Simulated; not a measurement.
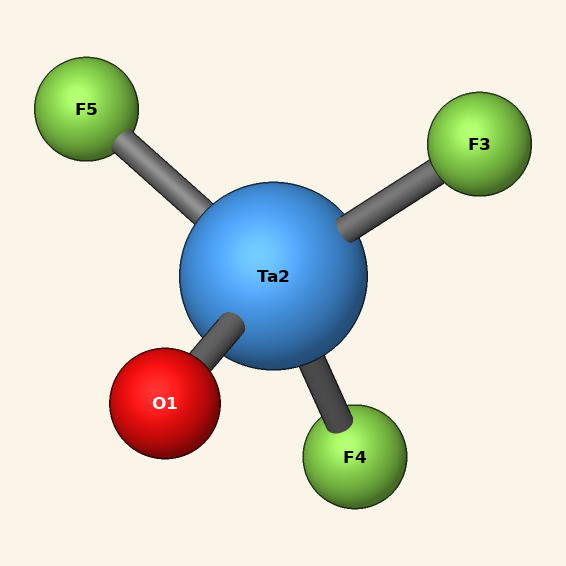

The questions are on Mulliken charges. The species is neutral and a spin singlet. The geometry was computed by an optimisation with PBE-D4/def2-SVP. No frequency run is at hand to confirm it as a minimum. Method: RKS PBE-D4/def2-SVP, core potentials on Ta.

Give the Mulliken charges atom by atom.

```tsv
atom	value (e)
O1	−0.28
Ta2	1.12
F3	−0.28
F4	−0.28
F5	−0.28
```

Mulliken values depend strongly on the basis set and can even reverse the polarity of a bond.

Time and hardware: the run behind this (5 atoms in its input) needed 16 s of wall time on 4 threads of Intel Xeon Platinum 8259CL. The host was shared with other jobs. The program was a development build.
